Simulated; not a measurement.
# ZnIF (1T monolayer (Janus)): band gap by G0W0 on PBE

Aim: the quasiparticle gap of ZnIF (1T monolayer (Janus)), starting from PBE.

Method: PBE, then G0W0 on it, plane waves, PAW.

## 1. Starting point

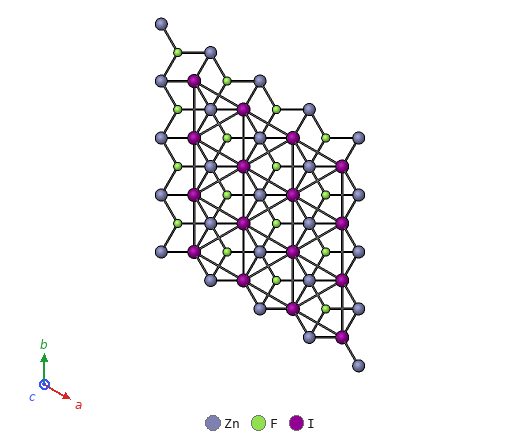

The cell as given, from above (zinc blue, fluorine green, iodine purple). 4×4×1 cells are drawn. Some periodic images of atoms are drawn too.

The cell holds 3 atoms: 1 Zn, 1 F and 1 I. Cell: a = 3.114 Å, b = 3.114 Å, c = 32.300 Å, α = 90.0°, β = 90.0°, γ = 120.0°. Vacuum lies along c.

The start is a generated structure, not a measured one. Spin-orbit coupling is left out unless a step names it. The default PAW set here is soft_2. Its files were made with PBE. The Coulomb interaction is cut off across the vacuum.

## 2. Relaxing the structure

Gaps follow bond lengths, so the structure is brought to rest first.

This step: DFT, PBE, plane waves, PAW.

The input, input.yaml:

```yaml
crystal:
  lattice:
    - [3.11431418, 0.0, 0.0]
    - [-1.55715709, 2.6970751952, 0.0]
    - [0.0, 0.0, 32.3]
  atoms:
    - { symbol: Zn, position: [0.0, 0.0, 0.5] }
    - { symbol: F, position: [0.3333333333, 0.6666666667, 0.5391784608] }
    - { symbol: I, position: [0.6666666667, 0.3333333333, 0.4608215392] }
  periodic: [true, true, false]
kpoints:
  mp_grid: { grid: [9, 9, 1] }
hamiltonian:
  xc: pbe
scf:
  occupations: { method: fermi_dirac, width: 0.02 }
relax:
  f_tol: 0.01
  max_steps: 100
  cell: {}
```

Run with:

```
$ dft run input.yaml --threads 4 --pin off --max-ram 13824MiB --backend cpu --events-out ev --progress --plain --runs-dir out
```

Numbers of over 12 decimals in the logs are rounded to 6 here.

The program printed:

```text
Engine: dft, aarch64-unknown-linux-gnu
Pseudopotentials: kind: paw
Pseudopotential: Zn, paw, valence charge 12, recommended cutoff 420 eV (normal), Zn.paw
Pseudopotential: F, paw, valence charge 7, recommended cutoff 420 eV (normal), F.paw
Pseudopotential: I, paw, valence charge 17, recommended cutoff 420 eV (normal), I.paw
Functional definition: PBE
  parameter kappa = 0.804
  parameter beta = 0.066725
  exchange = pbe_x(kappa = kappa, mu = beta*pi^2/3)
  correlation = pbe_c(beta = beta)
Crystal: 3 atoms, lattice volume = 271.305 Å³
Basis set: ecut = 420 eV, 5255 PW (Γ), exchange–correlation on 48×48×432 points (8 copies of the dense FFT grid, shifted against one another)
Bands: 22, of which v1, the nominal top of the filled ones, is band 18 counted from 1 (17 counted from 0)
Symmetry: 6 space group operations
Space group: P3m1 (ITA 156), of the structure as read, at distance tolerance 6.5e-5 Å
k-points: 12 of 81 (time reversal used)
Non-local potential: Zn, projectors of the file, l = 0: 2, l = 1: 2, l = 2: 3, l = 3: 1
Non-local potential: F, projectors of the file, l = 0: 2, l = 1: 2, l = 2: 1
Non-local potential: I, projectors of the file, l = 0: 2, l = 1: 2, l = 2: 2, l = 3: 2
PAW form: soft (Blöchl's): semilocal exchange-correlation on the pseudo side does not see the compensation charge
PAW one-centre angular grid: Zn, 590 points (default); XC on 64 Gauss nodes
PAW one-centre angular grid: F, 110 points (default); XC on 64 Gauss nodes
PAW one-centre angular grid: I, 590 points (default); XC on 64 Gauss nodes
Initial density: superposition of atomic densities (neutral atoms: chi_scale 0, normalization atom), corrected by the library's trained network
Initial wavefunctions: pseudopotential atomic-orbital guess
Functional: x = pbe(κ = 0.804, μ = 0.219515), c = pbe(β = 0.066725)
SCF iter   1: F=—  HF=-11635.654296 eV  |F-HF|=—  |Δ(HF+E_count)|=         —  Δρ=3.69e-3  dr2=1.34e-1  ethr=1.77e-3  ⟨swp⟩=20.8  Hψ=2985  notcnv=0
preconditioner: auto → Resta (q_TF=auto, 1.948 Å⁻¹)  ε∞=1.8  [insulator: Δε(μ)=1.154 eV  Ē_g=13.140 eV  σ=0.020 eV  W_gap=1.00  n_scr=20 (ndim 8)  ℏωp=11.5 eV  f_vac=0.815  D(μ)=0.00/eV (n_scr^D=0)  ε∞_Penn≈1.8  vacuum switching on, ρ_ref=1.3e-2 e/Å³]
SCF iter   2: F=—  HF=-11635.643743 eV  |F-HF|=—  |Δ(HF+E_count)|=   1.06e-2  Δρ=3.72e-3  dr2=8.72e-2  ethr=3.74e-4  ⟨swp⟩=5.8  Hψ=834  notcnv=0
SCF iter   3: F=—  HF=-11635.629968 eV  |F-HF|=—  |Δ(HF+E_count)|=   1.38e-2  Δρ=9.69e-4  dr2=5.87e-3  ethr=2.42e-4  ⟨swp⟩=5.8  Hψ=618  notcnv=0
SCF iter   4: F=—  HF=-11635.630147 eV  |F-HF|=—  |Δ(HF+E_count)|=   1.78e-4  Δρ=5.83e-4  dr2=1.10e-3  ethr=1.63e-5  ⟨swp⟩=4.2  Hψ=758  notcnv=0
SCF iter   5: F=—  HF=-11635.630148 eV  |F-HF|=—  |Δ(HF+E_count)|=   1.37e-6  Δρ=2.37e-4  dr2=8.23e-5  ethr=3.06e-6  ⟨swp⟩=3.6  Hψ=641  notcnv=0
SCF iter   6: F=—  HF=-11635.630134 eV  |F-HF|=—  |Δ(HF+E_count)|=   1.39e-5  Δρ=1.15e-4  dr2=2.99e-5  ethr=2.29e-7  ⟨swp⟩=3.8  Hψ=689  notcnv=0
SCF iter   7: F=—  HF=-11635.630130 eV  |F-HF|=—  |Δ(HF+E_count)|=   3.54e-6  Δρ=2.47e-5  dr2=1.48e-6  ethr=8.31e-8  ⟨swp⟩=3.6  Hψ=545  notcnv=0
SCF iter   8: F=—  HF=-11635.630131 eV  |F-HF|=—  |Δ(HF+E_count)|=   8.29e-7  Δρ=1.57e-5  dr2=4.16e-7  ethr=4.10e-9  ⟨swp⟩=3.7  Hψ=670  notcnv=0
SCF iter   9: F=-11635.630132 eV  HF=-11635.630132 eV  |F-HF|=1.90e-8  |Δ(HF+E_count)|=   2.95e-7  Δρ=3.55e-6  dr2=3.11e-8  ethr=2.78e-10  ⟨swp⟩=5.9  Hψ=1600  notcnv=0
SCF 1 converged in 9 iterations: F = -11635.630132 eV  dr2 = 3.11e-8
  greatest PAW one-centre occupation: 0.999 electrons in one spin orbital (limit 2), on the I atom at site 2 (counted from 0), in its partial waves of l = 2
relax step   1: F+E_penalty+E_count = -11635.63013161 eV  Δ(F+E_penalty+E_count) = +0.000e0 eV  max|allowed force component| = 1.067e1 eV/Å  Δτ_max = 0.0000 Å  P = +45.319 N/m  Ω = 271.305 Å³  fix = [c, alpha, beta]  reactions: c +0.000 N/m  (9 SCF iters, dr2 threshold 1.00e-7 eV, accepted)
[... from here on, the SCF cycles and remarks between the steps are left out ...]
relax step   2: F+E_penalty+E_count = -11639.30206544 eV  Δ(F+E_penalty+E_count) = -3.672e0 eV  max|allowed force component| = 3.259e0 eV/Å  Δτ_max = 0.1757 Å  P = +18.072 N/m  Ω = 298.383 Å³  energy of the carried Pulay correction = -1.087e-2 eV  fix = [c, alpha, beta]  reactions: c +0.000 N/m  (10 SCF iters, dr2 threshold 3.00e-7 eV, accepted)
relax step   3: F+E_penalty+E_count = -11640.16446565 eV  Δ(F+E_penalty+E_count) = -8.624e-1 eV  max|allowed force component| = 1.428e0 eV/Å  Δτ_max = 0.0833 Å  P = +8.801 N/m  Ω = 327.009 Å³  energy of the carried Pulay correction = -2.130e-2 eV  fix = [c, alpha, beta]  reactions: c +0.000 N/m  (8 SCF iters, dr2 threshold 3.00e-7 eV, accepted)
relax step   4: F+E_penalty+E_count = -11640.47416623 eV  Δ(F+E_penalty+E_count) = -3.097e-1 eV  max|allowed force component| = 4.247e-1 eV/Å  Δτ_max = 0.0541 Å  P = +1.846 N/m  Ω = 353.866 Å³  energy of the carried Pulay correction = -3.022e-2 eV  fix = [c, alpha, beta]  reactions: c +0.000 N/m  (8 SCF iters, dr2 threshold 3.00e-7 eV, accepted)
relax step   5: F+E_penalty+E_count = -11640.49293825 eV  Δ(F+E_penalty+E_count) = -1.877e-2 eV  max|allowed force component| = 9.720e-2 eV/Å  Δτ_max = 0.0237 Å  P = +0.220 N/m  Ω = 359.626 Å³  energy of the carried Pulay correction = -3.204e-2 eV  fix = [c, alpha, beta]  reactions: c +0.000 N/m  (7 SCF iters, dr2 threshold 3.00e-7 eV, accepted)
relax step   6: F+E_penalty+E_count = -11640.49379279 eV  Δ(F+E_penalty+E_count) = -8.545e-4 eV  max|allowed force component| = 9.713e-3 eV/Å  Δτ_max = 0.0106 Å  P = +0.005 N/m  Ω = 359.963 Å³  energy of the carried Pulay correction = -3.214e-2 eV  fix = [c, alpha, beta]  reactions: c +0.000 N/m  (5 SCF iters, dr2 threshold 3.00e-7 eV, accepted)
relax step   7: F+E_penalty+E_count = -11640.70291587 eV  Δ(F+E_penalty+E_count) = -2.091e-1 eV  max|allowed force component| = 2.457e-2 eV/Å  Δτ_max = 0.0000 Å  P = +3.034 N/m  Ω = 359.963 Å³  fix = [c, alpha, beta]  reactions: c +0.000 N/m  stress off target by 3.03e0 N/m on what of the cell is left free  SCF on the basis re-selected at this cell (its energy is not comparable with the rows above)  (10 SCF iters)
relax step   8: F+E_penalty+E_count = -11640.74715152 eV  Δ(F+E_penalty+E_count) = -4.424e-2 eV  max|allowed force component| = 6.384e-1 eV/Å  Δτ_max = 0.0603 Å  P = +1.102 N/m  Ω = 380.532 Å³  energy of the carried Pulay correction = -6.737e-3 eV  fix = [c, alpha, beta]  reactions: c +0.000 N/m  (9 SCF iters, dr2 threshold 3.00e-7 eV, accepted)
relax step   9: F+E_penalty+E_count = -11640.78081126 eV  Δ(F+E_penalty+E_count) = -3.366e-2 eV  max|allowed force component| = 9.645e-2 eV/Å  Δτ_max = 0.0557 Å  P = +0.246 N/m  Ω = 390.221 Å³  energy of the carried Pulay correction = -1.107e-2 eV  fix = [c, alpha, beta]  reactions: c +0.000 N/m  (8 SCF iters, dr2 threshold 3.00e-7 eV, accepted)
relax step  10: F+E_penalty+E_count = -11640.78072918 eV  Δ(F+E_penalty+E_count) = +8.209e-5 eV  max|allowed force component| = 5.223e-3 eV/Å  Δτ_max = 0.0104 Å  P = +0.028 N/m  Ω = 392.897 Å³  energy of the carried Pulay correction = -1.242e-2 eV  fix = [c, alpha, beta]  reactions: c +0.000 N/m  (6 SCF iters, dr2 threshold 3.00e-7 eV, accepted)
relax step  11: F+E_penalty+E_count = -11640.79515309 eV  Δ(F+E_penalty+E_count) = -1.442e-2 eV  max|allowed force component| = 4.307e-3 eV/Å  Δτ_max = 0.0000 Å  P = +0.108 N/m  Ω = 392.897 Å³  fix = [c, alpha, beta]  reactions: c +0.000 N/m  stress off target by 1.08e-1 N/m on what of the cell is left free  SCF on the basis re-selected at this cell (its energy is not comparable with the rows above)  (10 SCF iters)
relax step  12: F+E_penalty+E_count = -11640.79501118 eV  Δ(F+E_penalty+E_count) = +1.419e-4 eV  max|allowed force component| = 2.064e-3 eV/Å  Δτ_max = 0.0021 Å  P = +0.017 N/m  Ω = 394.120 Å³  energy of the carried Pulay correction = -2.911e-4 eV  fix = [c, alpha, beta]  reactions: c +0.000 N/m  (6 SCF iters, dr2 threshold 1.86e-8 eV, accepted)
relax step  13: F+E_penalty+E_count = -11640.79533336 eV  Δ(F+E_penalty+E_count) = -3.222e-4 eV  max|allowed force component| = 2.093e-3 eV/Å  Δτ_max = 0.0000 Å  P = +0.019 N/m  Ω = 394.120 Å³  fix = [c, alpha, beta]  reactions: c +0.000 N/m  stress off target by 1.86e-2 N/m on what of the cell is left free  SCF on the basis re-selected at this cell (its energy is not comparable with the rows above)  (8 SCF iters)
basis re-selected at this cell: Δ(F+E_penalty+E_count) = -3.222e-4 eV, ΔP = +0.001 N/m vs the last step (what re-selecting the basis moved, of the pressure what is left beyond the Pulay correction that the steps carried, after the strain that the cell walked since its last selection, with what the two solves' SCF thresholds leave and, on support functions, any second-order correction that the steps lacked; it is no m [...]
SCF converged after 8 iterations
Free energy (F): -11640.795333 eV
Harris-Foulkes:  -11640.795333 eV  (|F-HF|=3.84e-8)
Internal energy: -11640.795333 eV  (E = F + TS)
E sigma→0 (E₀):  -11640.795333 eV
Fermi energy:    -4.753664 eV
--- Per-component energies (eV) ---
  E_band       = -816.474896
  E_kinetic    = 524.235676
  E_local      = -69145.433058  (includes V_loc(G=0)·N_el)
  E_nonlocal   = 602.311804
  E_hartree    = 34185.599666
  E_xc         = -342.746019
  E_vxc        = -279.826062  (∫ρ·V_xc dr)
  E_paw        = -6849.984853  (= ΣΔE_a)
  E_vpaw       = -888.964550  (= ΣTr[D̂ρ^β])
  E_aug_tail   = 0.001722  (compensation charges beyond the density's cutoff)
  E_ewald      = 29385.219727
  E_smearing   = -0.000000  (= −TS)
  E_closure    = 0.000000  (closes the sum)
  Σ components = -11640.795333   (vs F -11640.795333, Δ=0.00e0)
--- Forces (eV/Å), atoms counted from 1 ---
  atom   1  Zn     0.00000000    -0.00000000    -0.00099861
  atom   2  F     -0.00000000     0.00000000    -0.00109390
  atom   3  I      0.00000000    -0.00000000     0.00209277
  max |Σ_I F_I| component: 2.59e-7 eV/Å
--- 2D stress c σ (N/m, compression-positive) ---
        0.018594      -0.000000      -0.000000
       -0.000000       0.018594      -0.000000
       -0.000000      -0.000000       0.000000
  P = ½ c Tr σ = 0.0186 N/m
--- Relaxed structure (10 steps of the walk, 10 accepted, 3 SCFs on fresh bases) ---
  F+E_penalty+E_count = -11640.79533336 eV   max|allowed force component| = 2.093e-3 eV/Å   (the final SCF, on the basis selected at the relaxed cell)
  cell:  # Å, volume = 394.1200 Å³
    - [3.753597, 0, 0]
    - [-1.876799, 3.250711, 0]
    - [0, 0, 32.3]
  atoms:
    - { symbol: Zn, position: [6.90797401597833e-18, 0, 0.508999] }
    - { symbol: F, position: [0.333333, 0.666667, 0.534277] }
    - { symbol: I, position: [0.666667, 0.333333, 0.456724] }
```

Run time: 44 s. Hardware: 4 threads of Arm Neoverse V1, shared host; peak memory 0.65 GiB.

The steps of the relaxation:

```tsv
step	energy less that of the first step (eV)	largest force component (eV/Å)	volume (Å³)
1	0.0000	10.6716	271.31
2	-3.6719	3.2594	298.38
3	-4.5343	1.4276	327.01
4	-4.8440	0.4247	353.87
5	-4.8628	0.0972	359.63
6	-4.8637	0.0097	359.96
7*	-5.0728	0.0246	359.96
8	-5.1170	0.6384	380.53
9	-5.1507	0.0964	390.22
10	-5.1506	0.0052	392.90
11*	-5.1650	0.0043	392.90
12	-5.1649	0.0021	394.12
13*	-5.1652	0.0021	394.12
```

Relaxation steps marked * repeat the geometry before them on a plane-wave basis chosen anew for their cell, so energy and pressure can jump there.

Forces are held to the 6 operations that the run works with; a distortion that breaks them can't arise in this run.

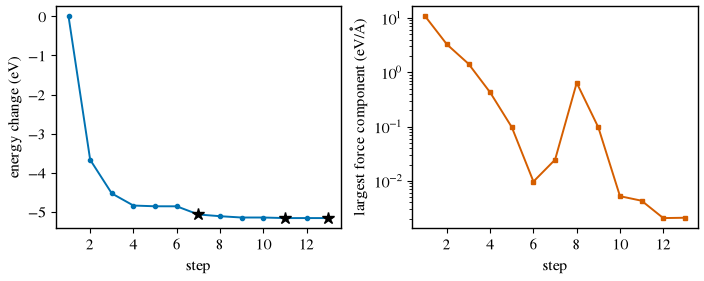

Energy and largest force along the relaxation. Stars mark steps on a basis chosen anew.

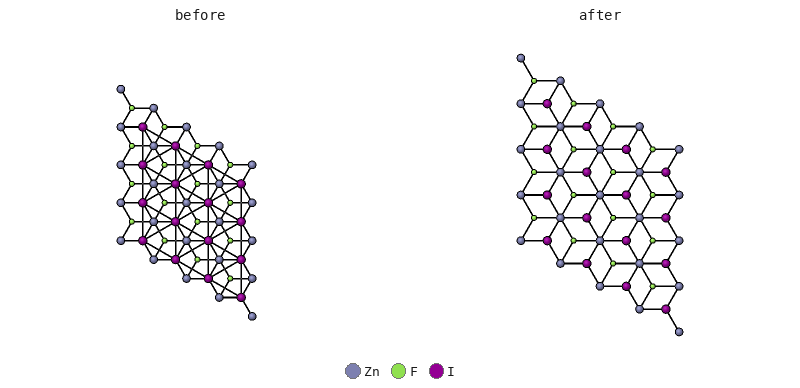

Before and after, at one scale.

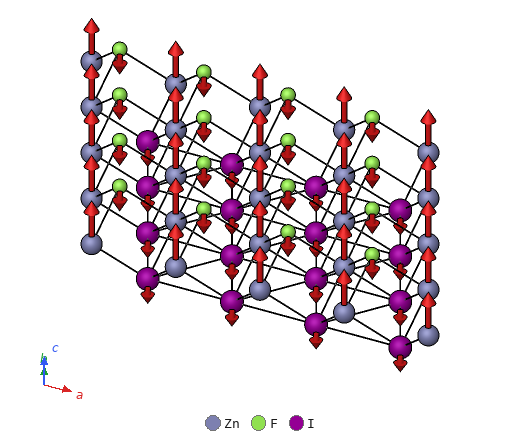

Displacements in the relaxation, exaggerated, measured against the changing cell; the longest in the cell stands for 0.29 Å. 4×4×1 cells are drawn. Some periodic images of atoms are drawn too.

```tsv
cell as run	before	after	change
a (Å)	3.114	3.754	+20.5 %
b (Å)	3.114	3.754	+20.5 %
```

The atoms that moved most (Å, along periodic axes as changes of fractional coordinates times the final cell, across vacuum about the mean position):

```tsv
atom	dx	dy	dz	length
Zn1	0.000	0.000	0.291	0.291
F2	0.000	0.000	-0.158	0.158
I3	0.000	0.000	-0.132	0.132
```

The relaxed structure:

```
Zn F I
1.0
     3.75360    0.00000    0.00000
    -1.87680    3.25071    0.00000
     0.00000    0.00000   32.30000
Zn F I
1 1 1
Cartesian
  0.0000 0.0000 16.4407
  0.0000 2.1671 17.2572
  1.8768 1.0836 14.7522
```

## 3. Bands along the symmetry lines

The cheap functional maps the bands first; the places of the edges decide which points the dearer methods must see.

The cell differs from the one that the last finished run ended in (c 32.300 → 28.200 Å).

The input, input.yaml:

```yaml
crystal:
  lattice:
    - [3.7535973276, 0.0, 0.0]
    - [-1.8767986638, 3.2507106413, 0.0]
    - [0.0, 0.0, 28.2]
  atoms:
    - { symbol: Zn, position: [0.0, 0.0, 0.5154609544] }
    - { symbol: F, position: [0.3333333333, 0.6666666667, 0.5444144043] }
    - { symbol: I, position: [0.6666666667, 0.3333333333, 0.4555855957] }
  periodic: [true, true, false]
kpoints:
  mp_grid: { grid: [6, 6, 1] }
  band_path:
    path:
      - [0, 0, 0]
      - [0.5, 0, 0]
      - [0.3333333333333, 0.3333333333333, 0]
      - [0, 0, 0]
    npoints: 10
hamiltonian:
  xc: pbe
scf:
  occupations: { method: fermi_dirac, width: 0.02 }
  n_extra_bands: 5
output:
  eigenvalues: true
  forces: true
  stress: true
  write_density: true
  write_potential: true
  elf: true
  volumetric_format: npy
```

The program printed:

```text
[...]
Crystal: 3 atoms, lattice volume = 344.092 Å³
Basis set: ecut = 420 eV, 6779 PW (Γ), exchange–correlation on 54×54×384 points (8 copies of the dense FFT grid, shifted against one another)
Bands: 23, of which v1, the nominal top of the filled ones, is band 18 counted from 1 (17 counted from 0)
Symmetry: 6 space group operations
[...]
k-points: 7 of 36 (time reversal used)
[...]
SCF iter   1: F=—  HF=-11640.791332 eV  |F-HF|=—  |Δ(HF+E_count)|=         —  Δρ=1.46e-3  dr2=1.39e-2  ethr=1.77e-3  ⟨swp⟩=18.1  Hψ=1380  notcnv=0
[...]
SCF iter   9: F=-11640.791464 eV  HF=-11640.791464 eV  |F-HF|=1.98e-8  |Δ(HF+E_count)|=   1.22e-7  Δρ=2.15e-6  dr2=1.24e-8  ethr=2.78e-10  ⟨swp⟩=26.1  Hψ=1727  notcnv=0
SCF 1 converged in 9 iterations: F = -11640.791464 eV  dr2 = 1.24e-8
[...]
NSCF: frozen V_eff on 31 k-points
WARN: The output density's exchange-correlation potential varies sharply where the density is thin. Do not read a vacuum level from v_tot or v_xc, or from such a field of the output density. On a cell that repeats whose density bears no net charge and no dipole along the vacuum's axis use v_es (v_loc + v_h of the components); under efield.dipole_correction with no amplitude use v_es + v_field, which holds any externa [...]
SCF converged after 9 iterations
Free energy (F): -11640.791464 eV
[...]
Internal energy: -11640.791464 eV  (E = F + TS)
E sigma→0 (E₀):  -11640.791464 eV
Fermi energy:    -4.750674 eV
[...]
--- Forces (eV/Å), atoms counted from 1 ---
  atom   1  Zn     0.00000000    -0.00000000    -0.00338094
  atom   2  F      0.00000000     0.00000000    -0.00118200
  atom   3  I     -0.00000000    -0.00000000     0.00458394
  max |Σ_I F_I| component: 2.10e-5 eV/Å
--- 2D stress c σ (N/m, compression-positive) ---
        0.049272       0.000000       0.000000
        0.000000       0.049272       0.000000
        0.000000       0.000000       0.000000
  P = ½ c Tr σ = 0.0493 N/m
--- Band table (eV; the first three rows and the last of 7) ---
  k-point 0: bands = [... 14 lower, -9.0311, -8.2419, -5.4643, -5.4643, -4.0509, -0.8306 (-0.8318°), -0.3044 (-0.3265°), 0.2656, ... 1 higher]
  k-point 1: bands = [... 14 lower, -9.1424, -8.0590, -6.8889, -5.7595, -3.5329, -0.4591 (-0.4602°), -0.2008 (-0.2026°), 0.6035, ... 1 higher]
  k-point 2: bands = [... 14 lower, -9.3867, -8.4667, -7.5610, -6.2290, -3.1610, -0.8735, 0.3623 (0.3622°), 1.2496, ... 1 higher]
  k-point 6: bands = [... 14 lower, -9.4692, -8.9775, -7.9892, -6.9619, -2.8354, 0.0993, 1.1781, 1.5633, ... 1 higher]
  ° read free of the cell's end (the report's vacuum.weakly_bound_levels)
```

Run time: 5.9 s. Hardware: 4 threads; peak memory 0.62 GiB; 20 s of CPU time.

This step gave:

| Item | Value |
| --- | --- |
| filled bands | 18 |
| gap | 1.413 eV |
| valence top at | Γ |
| conduction bottom at | Γ |
| least direct gap | 1.413 eV |
| cell height | 28.20 Å |
| thickness between outer atoms | 2.505 Å |
| ionisation potential (top face) | 5.739 eV |
| electron affinity (top face) | 4.325 eV |

The gap is direct, at Γ.

Electronic bands along the path, in eV, zero at the top of the highest nominally filled band:

```tsv
point	band 15	band 16	band 17	band 18	band 19	band 20	band 21	band 22
Γ	-3.57	-2.78	0.00	0.00	1.41	4.63	5.16	5.73
M	-4.06	-3.26	-1.76	-0.96	1.93	5.09	5.87	6.83
K	-4.00	-3.51	-2.52	-1.50	2.63	5.56	6.64	7.03
Γ	-3.57	-2.78	0.00	0.00	1.41	4.63	5.16	5.73
```

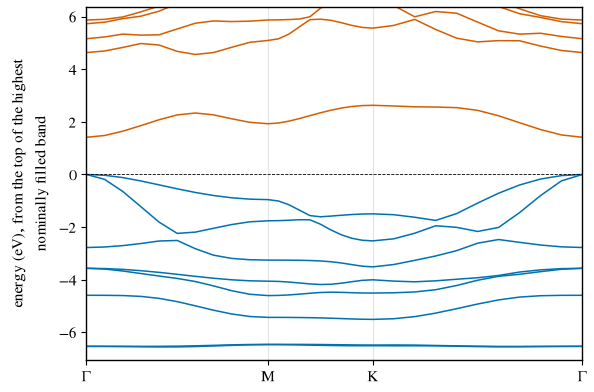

Electronic bands along the path; lines of filled and empty bands in two colours.

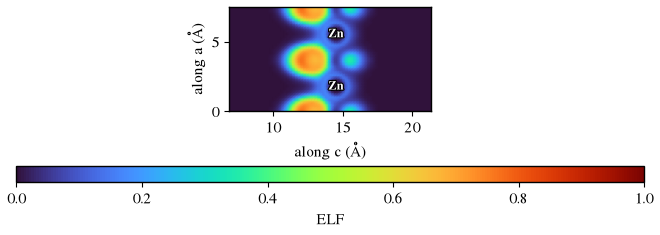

ELF in the ca plane at fractional y = 0.000, with atoms of Zn within 0.2 Å of it. It is the smooth field of the valence electrons, not physical close to the nuclei. The map starts off the cell's origin, so that atoms lie inside it. The far vacuum is left out of the map.

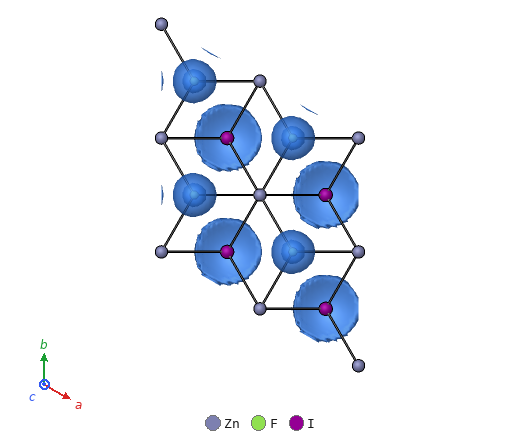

Surface of ELF = 0.75. 2×2×1 cells are drawn.

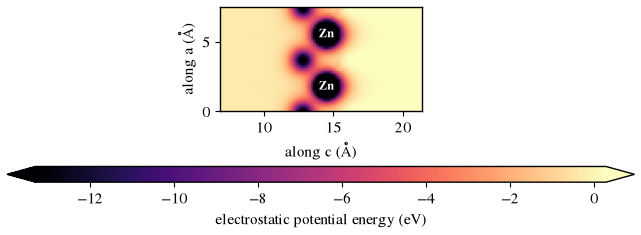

Electrostatic potential energy in the ca plane at fractional y = 0.000, with atoms of Zn within 0.2 Å of it. With pseudopotentials it is smooth inside the atoms' cores, unlike the true potential. The map starts off the cell's origin, so that atoms lie inside it. The far vacuum is left out of the map.

(Continued in part 2 of 2.)

[Paths, hosts, dates, memory and timing lines, banners, echoed tables and standing remarks are left out of the program output.]

[Logs are printed without paths, hosts, clocks, repeated set-up lines and the standing remarks that a program may print on its own settings, such as how far it seeks lower states.]

[Runs of the session that timed out or met a known fault of the program may be left out.]

[Cells called generated may have been cut or substituted from an entry of the Crystallography Open Database or the Materials Project.]

[Hosts, paths, dates, database ids (printed as entryN), source tags and the programs' standing remarks are cut or masked in the printed files.]
